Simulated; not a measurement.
# Band extrema and thermoelectric coefficients of BN (6H polytype, cell built by hand)

Wanted: the gap, valleys, effective masses and constant-relaxation-time transport of BN (6H polytype, cell built by hand).

Program: an electronic-structure code. Level of theory: DFT r2SCAN, scalar-relativistic, plane waves, PAW; PAW set soft_1. Results are calculated unless marked as measured.

## (1) The starting structure

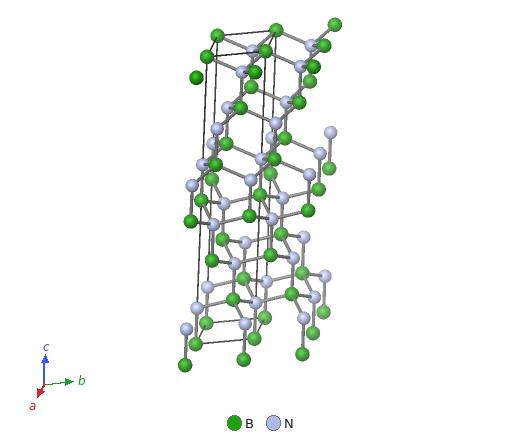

The cell as given, slightly off an axis (boron green, nitrogen light blue). 2×2×1 cells are drawn. Bonds to atoms that aren't drawn are left out. Some periodic images of atoms are drawn too.

Coordinates:

```cif
data_structure
_symmetry_space_group_name_H-M 'P 1'
_symmetry_Int_Tables_number 1
_cell_length_a 2.5500
_cell_length_b 2.5500
_cell_length_c 12.4924
_cell_angle_alpha 90.000
_cell_angle_beta 90.000
_cell_angle_gamma 120.000
_cell_volume 70.35
loop_
_atom_site_label
_atom_site_type_symbol
_atom_site_fract_x
_atom_site_fract_y
_atom_site_fract_z
_atom_site_occupancy
B1 B 0.00000 0.00000 0.00000 1
B2 B 0.33333 0.66667 0.16667 1
B3 B 0.66667 0.33333 0.33333 1
B4 B 0.00000 0.00000 0.50000 1
B5 B 0.66667 0.33333 0.66667 1
B6 B 0.33333 0.66667 0.83333 1
N7 N 0.00000 0.00000 0.12500 1
N8 N 0.33333 0.66667 0.29167 1
N9 N 0.66667 0.33333 0.45833 1
N10 N 0.00000 0.00000 0.62500 1
N11 N 0.66667 0.33333 0.79167 1
N12 N 0.33333 0.66667 0.95833 1
```

## (2) A first look on a coarse mesh

A cheap first run: it tells metal from semiconductor and sets the mesh and the occupations of what follows.

input.yaml

```yaml
crystal:
  lattice:
    - [2.55, 0.0, 0.0]
    - [-1.275, 2.208365, 0.0]
    - [0.0, 0.0, 12.492398]
  atoms:
    - { symbol: B, position: [0.0, 0.0, 0.0] }
    - { symbol: B, position: [0.333333, 0.666667, 0.166667] }
    - { symbol: B, position: [0.666667, 0.333333, 0.333333] }
    - { symbol: B, position: [0.0, 0.0, 0.5] }
    - { symbol: B, position: [0.666667, 0.333333, 0.666667] }
    - { symbol: B, position: [0.333333, 0.666667, 0.833333] }
    - { symbol: "N", position: [0.0, 0.0, 0.125] }
    - { symbol: "N", position: [0.333333, 0.666667, 0.291667] }
    - { symbol: "N", position: [0.666667, 0.333333, 0.458333] }
    - { symbol: "N", position: [0.0, 0.0, 0.625] }
    - { symbol: "N", position: [0.666667, 0.333333, 0.791667] }
    - { symbol: "N", position: [0.333333, 0.666667, 0.958333] }
kpoints:
  mp_grid: { grid: [9, 9, 2] }
hamiltonian:
  xc: r2scan
  pseudopotentials: { kind: paw, paw: { folder: soft_1 } }
scf:
  occupations: { method: gaussian, width: 0.1 }
output:
  forces: true
  stress: true
  eigenvalues: true
basis:
  ecutwfc: 600.0
```

Command:

```
> dft run input.yaml --threads 4 --pin off --max-ram 10240MiB --backend cpu --events-out ev --progress --plain --runs-dir out
```

Numbers of over 12 decimals in the logs are rounded to 6 here.

The program printed:

```text
Warning: the atoms were moved onto the symmetric positions of the space group found under crystal.symmetry.tolerance 1.0e-5 (fractional; no operation is sought that the atoms, as they stand in a round, miss by more than twice it, and no atom is moved by as much as it), and the run uses the moved positions. Before a round's move an operation carried an atom to 2.55e-6 Å from where it should land, the largest such dist [...]
Engine: dft, aarch64-unknown-linux-gnu
Pseudopotentials: kind: paw
Pseudopotential: B, paw, valence charge 3, recommended cutoff 500 eV (meta_gga), soft_1/B.paw
Pseudopotential: N, paw, valence charge 5, recommended cutoff 500 eV (meta_gga), soft_1/N.paw
Functional definition: r2SCAN
  parameter k0 = 0.174
  parameter k1 = 0.065
  parameter a1 = 4.9479
  exchange = r2scan_x(k0 = k0, k1 = k1, a1 = a1)
  correlation = r2scan_c
Crystal: 12 atoms, lattice volume = 70.349 Å³
Basis set: ecut = 600 eV, 2317 PW (Γ), exchange–correlation on 96×96×400 points (64 copies of the dense FFT grid, shifted against one another)
Bands: 36, of which v1, the nominal top of the filled ones, is band 24 counted from 1 (23 counted from 0)
Symmetry: 12 space group operations
Space group: P63mc (ITA 186), of the structure as read, at distance tolerance 4.1e-5 Å
k-points: 24 of 162
Non-local potential: B, projectors of the file, l = 0: 2, l = 1: 2, l = 2: 1
Non-local potential: N, projectors of the file, l = 0: 2, l = 1: 2, l = 2: 1
PAW form: soft (Blöchl's): semilocal exchange-correlation on the pseudo side does not see the compensation charge
PAW frozen core: B, regenerated for the run's functional (the file was generated under x = pbe(κ = 0.804, μ = 0.219515), c = pbe(β = 0.066725))
PAW frozen core: N, regenerated for the run's functional (the file was generated under x = pbe(κ = 0.804, μ = 0.219515), c = pbe(β = 0.066725))
PAW one-centre angular grid: B, 302 points (default); XC on 223 of its mesh's 2233 points in the sphere
PAW one-centre angular grid: N, 302 points (default); XC on 160 Gauss nodes
Initial density: superposition of atomic densities (chi_scale 0.1, normalization cell, long waves kept (reshape's long-wave potential 0.00 eV rms))
Initial wavefunctions: pseudopotential atomic-orbital guess
Functional: x = r2scan, c = r2scan; τ floored in thin density (d = 2e-4 eV/Å³)
SCF iter   1: F=—  HF=-3265.526260 eV  |F-HF|=—  |Δ(HF+E_count)|=         —  Δρ=1.46e-1  dr2=1.21e1  dr2_τ=2.97e0  ethr=3.10e-3  ⟨swp⟩=6.3  Hψ=4077  notcnv=0  defer=16
preconditioner: auto → none  [insulator: Δε(μ)=6.758 eV  Ē_g=19.469 eV  σ=0.100 eV  W_gap=1.00  n_scr=10 (ndim 8)  ℏωp=30.7 eV  f_vac=0.000  D(μ)=0.00/eV (n_scr^D=0)  ε∞_Penn≈3.5]
SCF iter   2: F=—  HF=-3263.793390 eV  |F-HF|=—  |Δ(HF+E_count)|=    1.73e0  Δρ=6.10e-2  dr2=1.28e0  dr2_τ=3.45e-1  ethr=3.10e-3  ⟨swp⟩=3.0  Hψ=1870  notcnv=0  defer=163
SCF iter   3: F=—  HF=-3263.958393 eV  |F-HF|=—  |Δ(HF+E_count)|=   1.65e-1  Δρ=2.53e-2  dr2=2.37e-1  dr2_τ=1.67e-2  ethr=2.68e-3  ⟨swp⟩=3.0  Hψ=1383  notcnv=0  defer=91
automatic band count: iteration 3 solves 33 bands in place of 36: the levels show a gap, and the empty bands left out lie too high to hold charge; the band table lists the bands solved (type scf.n_extra_bands for more)
SCF iter   4: F=—  HF=-3263.996122 eV  |F-HF|=—  |Δ(HF+E_count)|=   3.77e-2  Δρ=1.84e-3  dr2=1.03e-3  dr2_τ=1.46e-4  ethr=4.94e-4  ⟨swp⟩=3.0  Hψ=1402  notcnv=0  defer=91
SCF iter   5: F=—  HF=-3263.996668 eV  |F-HF|=—  |Δ(HF+E_count)|=   5.45e-4  Δρ=5.26e-4  dr2=3.14e-4  dr2_τ=1.68e-5  ethr=2.15e-6  ⟨swp⟩=2.0  Hψ=1133  notcnv=0  defer=91
SCF iter   6: F=—  HF=-3263.996592 eV  |F-HF|=—  |Δ(HF+E_count)|=   7.57e-5  Δρ=1.69e-4  dr2=1.39e-5  dr2_τ=1.12e-6  ethr=6.55e-7  ⟨swp⟩=2.0  Hψ=1103  notcnv=0  defer=91
SCF iter   7: F=—  HF=-3263.996598 eV  |F-HF|=—  |Δ(HF+E_count)|=   5.92e-6  Δρ=4.48e-5  dr2=4.66e-7  dr2_τ=8.57e-8  ethr=2.90e-8  ⟨swp⟩=2.2  Hψ=1251  notcnv=0  defer=91
SCF iter   8: F=-3263.996599 eV  HF=-3263.996598 eV  |F-HF|=8.24e-8  |Δ(HF+E_count)|=   6.17e-7  Δρ=1.81e-5  dr2=6.51e-8  dr2_τ=1.11e-8  ethr=2.08e-10  ⟨swp⟩=14.1  Hψ=4516  notcnv=0
SCF 1 converged in 8 iterations: F = -3263.996599 eV  dr2 = 6.51e-8
  greatest PAW one-centre occupation: 0.801 electrons in one spin orbital (limit 2), on the N atom at site 9 (counted from 0), in its partial waves of l = 0
SCF converged after 8 iterations
Free energy (F): -3263.996599 eV
Harris-Foulkes:  -3263.996598 eV  (|F-HF|=8.24e-8)
Internal energy: -3263.996599 eV  (E = F + TS)
E sigma→0 (E₀):  -3263.996599 eV
Fermi energy:    14.098928 eV
--- Per-component energies (eV) ---
  E_band       = 134.857918
  E_kinetic    = 1106.458722
  E_local      = -950.907814  (includes V_loc(G=0)·N_el)
  E_nonlocal   = 249.722423
  E_hartree    = 297.090403
  E_xc         = -552.353553
  E_vxc        = -760.443625  (∫ρ·V_xc dr)
  E_paw        = -1259.137983  (= ΣΔE_a)
  E_vpaw       = -145.617478  (= ΣTr[D̂ρ^β])
  E_aug_tail   = 0.000154  (compensation charges beyond the density's cutoff)
  E_vtau       = 41.465657  (kinetic-family band-sum trace: ∫τ·v_τ [+ j·A + Jᵃ·Aᵃ] dr)
  E_ewald      = -2154.580909
  E_core_change = -0.288042  (= ΣΔE_core)
  E_smearing   = -0.000000  (= −TS)
  E_closure    = 0.000000  (closes the sum)
  Σ components = -3263.996599   (vs F -3263.996599, Δ=0.00e0)
--- Forces (eV/Å), atoms counted from 1 ---
  atom   1  B      0.00000000    -0.00000000    -0.10877593
  atom   2  B      0.00000000     0.00000000     0.14687523
  atom   3  B     -0.00000000     0.00000000    -0.01176841
  atom   4  B      0.00000000     0.00000000    -0.10877593
  atom   5  B      0.00000000    -0.00000000     0.14687523
  atom   6  B     -0.00000000    -0.00000000    -0.01176841
  atom   7  N      0.00000000     0.00000000     0.18296694
  atom   8  N      0.00000000    -0.00000000    -0.00539702
  atom   9  N     -0.00000000    -0.00000000    -0.20391574
  atom  10  N      0.00000000    -0.00000000     0.18296694
  atom  11  N      0.00000000     0.00000000    -0.00539702
  atom  12  N      0.00000000     0.00000000    -0.20391574
  max |Σ_I F_I| component: 2.98e-5 eV/Å
--- Stress (GPa, compression-positive) ---
       -0.265661       0.000000       0.000000
        0.000000      -0.265661      -0.000000
        0.000000      -0.000000       3.983177
  P = ⅓ Tr σ = 1.1506 GPa (11.506 kbar)
--- Band table (eV; the first three rows and the last of 24) ---
  k-point 0: bands = [... 20 lower, 10.5495, 11.0937, 11.1623, 11.1623, 20.5414, 20.5414, 20.8216, 21.0575, ... 5 higher]
  k-point 1: bands = [... 20 lower, 10.9742, 10.9742, 10.9742, 10.9742, 20.7902, 20.7902, 20.7902, 20.7902, ... 5 higher]
  k-point 2: bands = [... 20 lower, 10.1477, 10.2020, 10.8280, 10.9112, 20.1310, 20.6098, 20.7037, 21.0239, ... 5 higher]
  k-point 23: bands = [... 20 lower, 7.0353, 7.0353, 7.5234, 7.5234, 19.1097, 19.1097, 20.3211, 20.3211, ... 5 higher]
```

Wall time 5.3 s (4 threads of Arm Neoverse V1, shared host); peak memory 0.56 GiB; 19 s of CPU time.

Numbers from this step:

- free energy: -3263.9966 eV
- pressure: 1.151 GPa
- energy per atom: -271.9997 eV
- volume per atom: 5.862 Å³/atom
- VBM k: 0, 0, 0
- CBM k: 0, 0.4444, 0
- gap on the ground-state mesh: 5.875 eV
- direct gap on the ground-state mesh: 7.891 eV

Force by atom:

```csv
atom,x (eV/Å),y (eV/Å),z (eV/Å),size
B1,0.000,0.000,-0.109,0.109
B2,0.000,0.000,0.147,0.147
B3,0.000,0.000,-0.012,0.012
B4,0.000,0.000,-0.109,0.109
B5,0.000,0.000,0.147,0.147
B6,0.000,0.000,-0.012,0.012
N7,0.000,0.000,0.183,0.183
N8,0.000,0.000,-0.005,0.005
N9,0.000,0.000,-0.204,0.204
N10,0.000,0.000,0.183,0.183
N11,0.000,0.000,-0.005,0.005
N12,0.000,0.000,-0.204,0.204
```

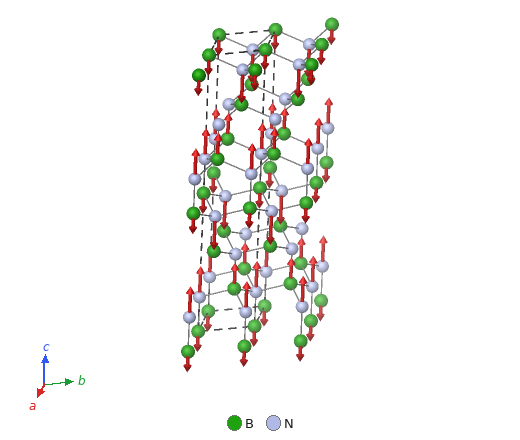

Force as arrows, the longest 0.204 eV/Å. Bonds to atoms that aren't drawn are left out. 2×2×1 cells are drawn. Some periodic images of atoms are drawn too.

The cell starts compressed (1.2 GPa), and the mesh shows a gap of 5.88 eV.

## (3) Relaxation

Gaps and masses hang on the geometry, which is therefore relaxed at this level first.

input.yaml: that of step 2 with these lines changed.

```diff
@@ -24,3 +24,3 @@
 scf:
-  occupations: { method: gaussian, width: 0.1 }
+  occupations: { method: gaussian, width: 0.02 }
 output:
@@ -31 +31,6 @@
   ecutwfc: 600.0
+relax:
+  adjacent_minimum: "off"
+  f_tol: 0.005
+  max_steps: 80
+  cell: { stress_tol: 0.05 }
```

The program printed:

```text
[...]
Crystal: 12 atoms, lattice volume = 70.349 Å³
Basis set: ecut = 600 eV, 2317 PW (Γ), exchange–correlation on 96×96×400 points (64 copies of the dense FFT grid, shifted against one another)
Bands: 36, of which v1, the nominal top of the filled ones, is band 24 counted from 1 (23 counted from 0)
Symmetry: 12 space group operations
[...]
k-points: 24 of 162
[...]
SCF iter   1: F=—  HF=-3265.526401 eV  |F-HF|=—  |Δ(HF+E_count)|=         —  Δρ=1.46e-1  dr2=1.21e1  dr2_τ=2.97e0  ethr=3.10e-3  ⟨swp⟩=6.6  Hψ=3991  notcnv=0  defer=19
[...]
SCF iter   8: F=-3263.996599 eV  HF=-3263.996598 eV  |F-HF|=8.26e-8  |Δ(HF+E_count)|=   6.09e-7  Δρ=1.81e-5  dr2=6.52e-8  dr2_τ=1.11e-8  ethr=2.08e-10  ⟨swp⟩=14.0  Hψ=5186  notcnv=0
SCF 1 converged in 8 iterations: F = -3263.996599 eV  dr2 = 6.52e-8
[...]
relax step   1: F+E_penalty+E_count = -3263.99659858 eV  Δ(F+E_penalty+E_count) = +0.000e0 eV  max|allowed force component| = 2.039e-1 eV/Å  Δτ_max = 0.0000 Å  P = +1.151 GPa  Ω = 70.349 Å³  (8 SCF iters, dr2 threshold 1.00e-7 eV, accepted)
Crystal: 12 atoms, lattice volume = 70.467 Å³
Basis set: ecut = 600 eV, 2355 PW (Γ), exchange–correlation on 96×96×400 points (64 copies of the dense FFT grid, shifted against one another)
[...]
iter 1 solved again at ethr=2.39e-6 eV; its pass at ethr=3.10e-3 eV (dr2=1.15e-3 eV) is discarded
[...]
SCF iter   5: F=-3264.001964 eV  HF=-3264.001964 eV  |F-HF|=1.24e-7  |Δ(HF+E_count)|=   4.07e-7  Δρ=2.96e-5  dr2=1.81e-7  dr2_τ=2.52e-8  ethr=2.50e-9  ⟨swp⟩=8.6  Hψ=4255  notcnv=0
SCF 2 converged in 5 iterations: F = -3264.001964 eV  dr2 = 1.81e-7
[...]
relax step   2: F+E_penalty+E_count = -3264.00196380 eV  Δ(F+E_penalty+E_count) = -5.365e-3 eV  max|allowed force component| = 1.561e-1 eV/Å  Δτ_max = 0.0060 Å  P = +0.456 GPa  Ω = 70.467 Å³  energy of the carried Pulay correction = -6.416e-5 eV  (5 SCF iters, dr2 threshold 1.20e-6 eV, accepted)
Crystal: 12 atoms, lattice volume = 70.524 Å³
[...]
SCF iter   4: F=-3264.002904 eV  HF=-3264.002904 eV  |F-HF|=1.40e-7  |Δ(HF+E_count)|=   8.77e-7  Δρ=4.61e-5  dr2=7.97e-7  dr2_τ=1.07e-7  ethr=2.50e-9  ⟨swp⟩=9.6  Hψ=4693  notcnv=0
SCF 3 converged in 4 iterations: F = -3264.002904 eV  dr2 = 7.97e-7
relax step   3: F+E_penalty+E_count = -3264.00290388 eV  Δ(F+E_penalty+E_count) = -9.401e-4 eV  max|allowed force component| = 7.561e-2 eV/Å  Δτ_max = 0.0019 Å  P = +0.145 GPa  Ω = 70.524 Å³  energy of the carried Pulay correction = -9.517e-5 eV  (4 SCF iters, dr2 threshold 1.20e-6 eV, accepted)
[...]
relax step   4: F+E_penalty+E_count = -3264.00314629 eV  Δ(F+E_penalty+E_count) = -2.424e-4 eV  max|allowed force component| = 9.598e-4 eV/Å  Δτ_max = 0.0016 Å  P = -0.001 GPa  Ω = 70.551 Å³  energy of the carried Pulay correction = -1.099e-4 eV  (4 SCF iters, dr2 threshold 3.57e-7 eV, accepted)
Basis set: ecut = 600 eV, 2355 PW (Γ), exchange–correlation on 96×96×432 points (64 copies of the dense FFT grid, shifted against one another)
[...]
SCF iter   5: F=-3264.003231 eV  HF=-3264.003231 eV  |F-HF|=3.50e-11  |Δ(HF+E_count)|=  3.73e-11  Δρ=2.87e-7  dr2=1.99e-11  dr2_τ=4.59e-12  ethr=1.00e-12  ⟨swp⟩=5.7  Hψ=3029  notcnv=0
SCF 5 converged in 5 iterations: F = -3264.003231 eV  dr2 = 1.99e-11
relax step   5: F+E_penalty+E_count = -3264.00323067 eV  Δ(F+E_penalty+E_count) = -8.438e-5 eV  max|allowed force component| = 1.005e-3 eV/Å  Δτ_max = 0.0000 Å  P = -0.001 GPa  Ω = 70.551 Å³  stress off target by 1.51e-3 GPa  SCF on the basis re-selected at this cell (its energy is not comparable with the rows above)  (5 SCF iters)
basis re-selected at this cell: Δ(F+E_penalty+E_count) = -8.438e-5 eV, ΔP = +0.000 GPa vs the last step (what re-selecting the basis moved, of the pressure what is left beyond the Pulay correction that the steps carried, after the strain that the cell walked since its last selection, with what the two solves' SCF thresholds leave and, on support functions, any second-order correction that the steps lacked; it is no measure of the basis error at this ecutwfc). The dense FFT grid was sized anew with the basis: this SCF ran on 24×24×108 points, the steps before it on 24×24×100, so part of this shift can come from that change (see relax.cell in the input reference). [rest of the remark cut]
SCF converged after 5 iterations
Free energy (F): -3264.003231 eV
[...]
Internal energy: -3264.003231 eV  (E = F + TS)
E sigma→0 (E₀):  -3264.003231 eV
Fermi energy:    14.049347 eV
[...]
--- Forces (eV/Å), atoms counted from 1 ---
  atom   1  B     -0.00000000     0.00000000    -0.00048354
  atom   2  B     -0.00000000    -0.00000000     0.00076538
  atom   3  B     -0.00000000    -0.00000000     0.00094617
  atom   4  B     -0.00000000    -0.00000000    -0.00048354
  atom   5  B     -0.00000000     0.00000000     0.00076538
  atom   6  B     -0.00000000     0.00000000     0.00094617
  atom   7  N      0.00000000    -0.00000000     0.00039995
  atom   8  N      0.00000000     0.00000000    -0.00101364
  atom   9  N      0.00000000     0.00000000    -0.00066609
  atom  10  N      0.00000000     0.00000000     0.00039995
  atom  11  N      0.00000000    -0.00000000    -0.00101364
  atom  12  N      0.00000000    -0.00000000    -0.00066609
  max |Σ_I F_I| component: 1.04e-4 eV/Å
--- Stress (GPa, compression-positive) ---
       -0.000348       0.000000      -0.000000
        0.000000      -0.000348      -0.000000
       -0.000000      -0.000000      -0.001511
  P = ⅓ Tr σ = -0.0007 GPa (-0.007 kbar)
--- Band table (eV; the first three rows and the last of 24) ---
  k-point 0: bands = [... 20 lower, 10.5214, 11.0332, 11.1222, 11.1222, 20.5288, 20.5288, 20.6529, 21.0564, ... 8 higher]
  k-point 1: bands = [... 20 lower, 10.9377, 10.9377, 10.9377, 10.9377, 20.7768, 20.7768, 20.7768, 20.7768, ... 8 higher]
  k-point 2: bands = [... 20 lower, 10.1117, 10.1738, 10.7724, 10.8678, 20.1066, 20.5809, 20.6224, 21.0083, ... 8 higher]
  k-point 23: bands = [... 20 lower, 7.0219, 7.0219, 7.4450, 7.4450, 19.0291, 19.0291, 20.2081, 20.2081, ... 8 higher]
--- Relaxed structure (4 steps of the walk, 4 accepted, 1 SCFs on fresh bases) ---
  F+E_penalty+E_count = -3264.00323067 eV   max|allowed force component| = 1.005e-3 eV/Å   (the final SCF, on the basis selected at the relaxed cell)
  cell:  # Å, volume = 70.5509 Å³
    - [2.548785, 0, 4.746216499172719e-19]
    - [-1.274393, 2.207313, -2.3731082495863594e-19]
    - [2.3251616683837655e-18, 0, 12.540236]
  atoms:
    - { symbol: B, position: [0, 0, -0.000284348] }
    - { symbol: B, position: [0.333333, 0.666667, 0.167110] }
    - { symbol: B, position: [0.666667, 0.333333, 0.333219] }
    - { symbol: B, position: [0, 0, 0.499716] }
    - { symbol: B, position: [0.666667, 0.333333, 0.667110] }
    - { symbol: B, position: [0.333333, 0.666667, 0.833219] }
    - { symbol: N, position: [1.0469726276265333e-19, 0, 0.125385] }
    - { symbol: N, position: [0.333333, 0.666667, 0.291710] }
    - { symbol: N, position: [0.666667, 0.333333, 0.457860] }
    - { symbol: N, position: [1.0469726276265241e-19, 0, 0.625385] }
    - { symbol: N, position: [0.666667, 0.333333, 0.791710] }
    - { symbol: N, position: [0.333333, 0.666667, 0.957860] }
```

Elapsed: 23 s, on 4 threads; peak memory 0.61 GiB; 88 s of CPU time.

The steps of the relaxation:

```csv
step,energy less that of the first step (eV),largest force component (eV/Å),pressure (GPa),volume (Å³)
1,0.0000,0.2039,1.15,70.35
2,-0.0054,0.1561,0.46,70.47
3,-0.0063,0.0756,0.14,70.52
4,-0.0065,0.0010,0.00,70.55
5*,-0.0066,0.0010,0.00,70.55
```

Relaxation steps marked * repeat the geometry before them on a plane-wave basis chosen anew for their cell, so energy and pressure can jump there.

The run keeps the 12 symmetry operations that it works with, so distortions that break them were not tested.

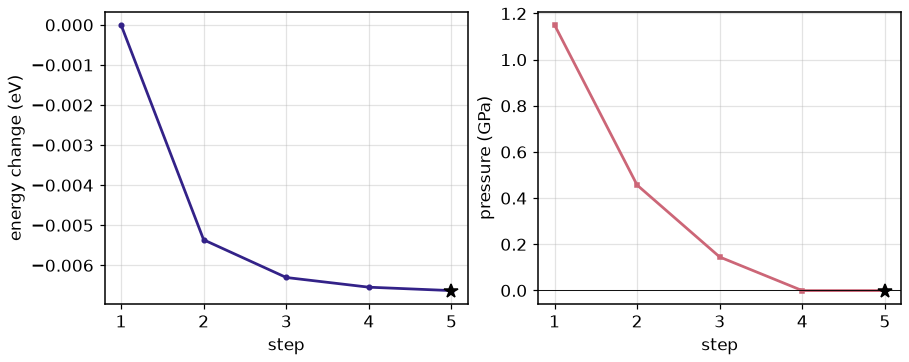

Energy and pressure along the relaxation. Stars mark steps on a basis chosen anew.

```csv
"conventional cell, symmetrised",before,after,change
a (Å),2.550,2.549,-0.0 %
b (Å),2.550,2.549,-0.0 %
c (Å),12.492,12.540,+0.4 %
volume (Å³/atom),5.86,5.88,+0.3 %
```

The relaxed structure:

```cif
data_structure
_symmetry_space_group_name_H-M 'P 1'
_symmetry_Int_Tables_number 1
_cell_length_a 2.5488
_cell_length_b 2.5488
_cell_length_c 12.5402
_cell_angle_alpha 90.000
_cell_angle_beta 90.000
_cell_angle_gamma 120.000
_cell_volume 70.55
loop_
_atom_site_label
_atom_site_type_symbol
_atom_site_fract_x
_atom_site_fract_y
_atom_site_fract_z
_atom_site_occupancy
B1 B 0.00000 0.00000 0.99972 1
B2 B 0.33333 0.66667 0.16711 1
B3 B 0.66667 0.33333 0.33322 1
B4 B 0.00000 0.00000 0.49972 1
B5 B 0.66667 0.33333 0.66711 1
B6 B 0.33333 0.66667 0.83322 1
N7 N 0.00000 0.00000 0.12538 1
N8 N 0.33333 0.66667 0.29171 1
N9 N 0.66667 0.33333 0.45786 1
N10 N 0.00000 0.00000 0.62538 1
N11 N 0.66667 0.33333 0.79171 1
N12 N 0.33333 0.66667 0.95786 1
```

This step gave:

```yaml
free_energy: -3264.0032 eV
pressure: -7.35e-4 GPa
energy_per_atom: -272.0003 eV
volume_per_atom: 5.879 Å³/atom
gap_on_the_ground_state_mesh: 5.854 eV
direct_gap_on_the_ground_state_mesh: 7.883 eV
```

The relaxation ends with a largest force component of 0.0010 eV/Å and a pressure of 0.00 GPa.

(Part 1 of 3 ends here.)

[Launcher and loader lines and one remark on files are left out of these logs.]

[Logs are printed without paths, hosts, clocks, repeated set-up lines and the standing remarks that a program may print on its own settings, such as how far it seeks lower states.]

[Hosts, paths, dates, database ids (printed as entryN), source tags and the programs' standing remarks are cut or masked in the printed files.]
